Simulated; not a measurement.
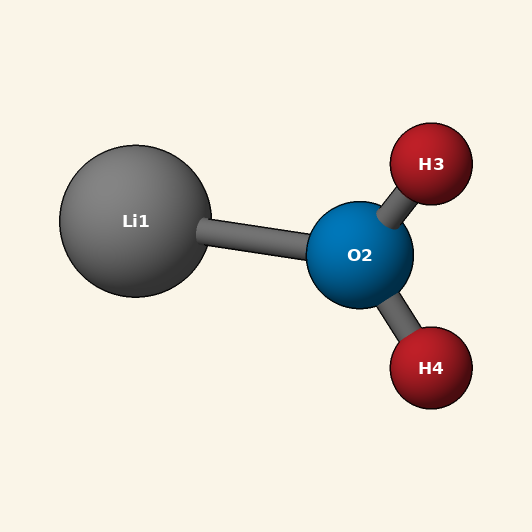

The questions are on Mulliken charges. Charge +1, singlet. The geometry was computed by an optimisation with PBE0-D4/def2-TZVP. No frequency run is at hand to confirm it as a minimum. Properties computed with RKS PBE0-D4/def2-TZVP.

Give the Mulliken charges atom by atom.

```json
{"atom": "Li1", "value (e)": "0.94"}
{"atom": "O2", "value (e)": "−0.74"}
{"atom": "H3", "value (e)": "0.40"}
{"atom": "H4", "value (e)": "0.40"}
```

Mulliken values depend strongly on the basis set and can even reverse the polarity of a bond.

The PBE0-D4/def2-TZVP run behind this (4 atoms in its input) needed 3 s (wall time) on 2 threads of Arm Neoverse V1. The host was shared, and the program was a development build.
